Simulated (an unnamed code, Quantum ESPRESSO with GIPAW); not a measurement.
# From a model of Na₉Al₆Si₄O₂₀F₃ glass to its ²³Na spectrum

Fluorine-bearing aluminosilicate glass of composition Na₉Al₆Si₄O₂₀F₃, as a cell of 42 atoms that classical molecular dynamics quenched from the melt and PBE relaxed. GIPAW shieldings (PBE, Quantum ESPRESSO) of its 9 Na atoms became shifts by a line fitted to 5 measured values of crystals (zero: Na⁺ in water), with a scatter of 2.9 ppm, and field gradients by the unnamed code gave the quadrupolar shapes. The spectrum is drawn for fast spinning at 9.4 T, each atom's line broadened by 5 ppm. The legend counts the atoms of each kind, where the number in square brackets is that of bonded anions.

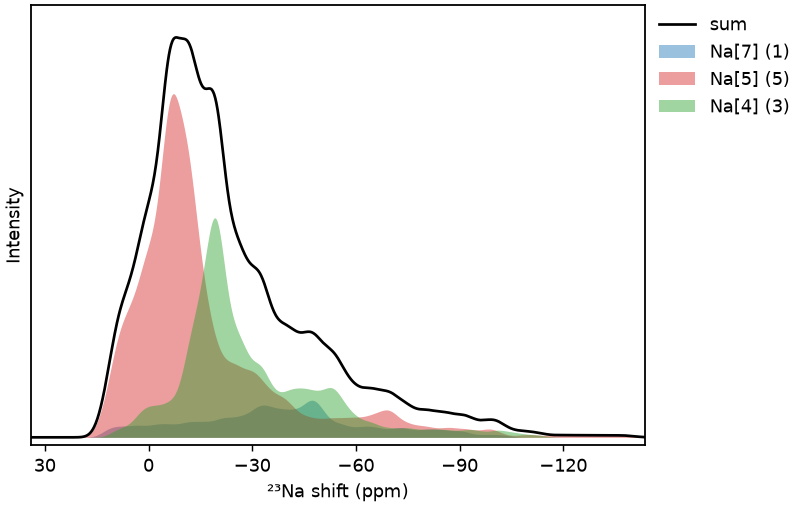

On average the isotropic shift is 14.1 ppm for Na[7] (one atom), 12.3 ppm for Na[5] and 1.8 ppm for Na[4]. No two atoms of a glass have quite the same surroundings, which spreads their shifts into a band. Its humps here come from there being just 9 atoms. At 9.4 T the second-order quadrupolar effect moves the lines to the right of these isotropic shifts, by 32 ppm on average, and gives them a tail; both fall with the square of the field. The cell is small and was quenched fast, so it shows how the kinds of atom differ, not how many of each a real glass holds.

Unless a measurement is named, the values are calculated.

Measured cost of this study's runs, whether or not they are used above (PBE, Na9Al6Si4O20F3, 42 atoms), on shared hosts:

| program | run | k-mesh | cutoff | hardware | wall time |
| --- | --- | --- | --- | --- | --- |
| unnamed code | cell relaxation | 2×2×2 | 420 eV | 4 threads of Arm Neoverse V1 | 3.9 min |
| unnamed code | SCF and fields at the nuclei | 2×2×2 | 420 eV | 4 threads of Arm Neoverse V1 | 32 s |

Each time is that of one step. Some steps read the files of earlier runs, which need not all be listed here.

[This study's Quantum ESPRESSO runs used a patched development version (8.0dev).]
